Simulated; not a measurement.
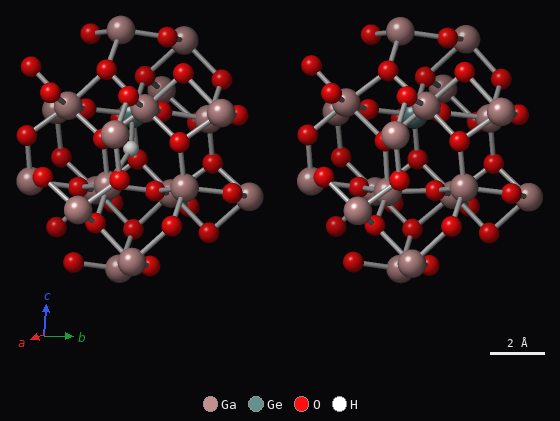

Two geometries of a defect cell of composition Ga47GeO72H (cell charge +1), drawn at one scale. One is the start of a relaxation, the other its converged end. The picture is a ball-and-stick view of the atoms within 5.0 Å of the atom that moves most (axes of the cell of the calculation (origin shifted)), seen slightly off an axis.

Method: DFT, PBEsol, PAW, plane waves. Set-up: plane-wave cutoff 420 eV; k-point mesh 1 × 1 × 1; mesh shifted by (0.25, 0.25, 0.25); collinear spin; atoms relaxed in a fixed cell; force threshold 0.03 eV/Å; at most 80 steps.

### Which of the two is the end point?

The right one is the relaxed one. After 15 geometry steps the energy has fallen by 3.180 eV per cell of the calculation. Largest force component: 1.8 eV/Å at the start, 0.029 eV/Å at the end. The largest move is that of the H atom, 0.96 Å along [3 −2 2]. Largest moves by element: H 0.96 Å, Ga 0.25 Å, O 0.22 Å, Ge 0.09 Å. The lattice vectors keep their values. Near-neighbour distances that change, for instance: H–O 2.001 → 0.987 Å, Ge–H 1.883 → 2.278 Å, Ga–H 1.903 → 2.114 Å, Ga–O 1.943 → 2.109 Å. New bonds form, among them: H–O (2.00 → 0.99 Å). Among the angles between lasting bonds that change: O–Ga–O 93.6° → 81.5°, O–Ga–O 106.8° → 95.0°, O–Ga–O 105.6° → 95.0°. The program noted that the starting moments weren't kept.

Limits of the set-up: the cell is charged, on a uniform background, and energies carry no finite-size correction.

Time and hardware: the PBEsol relaxation behind this (121 atoms in its input) took 29 s of wall time on one NVIDIA GB200 GPU, with 8 threads of Arm Neoverse V2. Command: `dft run in.yaml --threads 8 --pin off --max-ram 118750MiB --runs-dir r --events-out ev --progress --plain --backend cuda --devices 0, --max-vram 170GiB`. The host was shared with other jobs. The program was a development build.
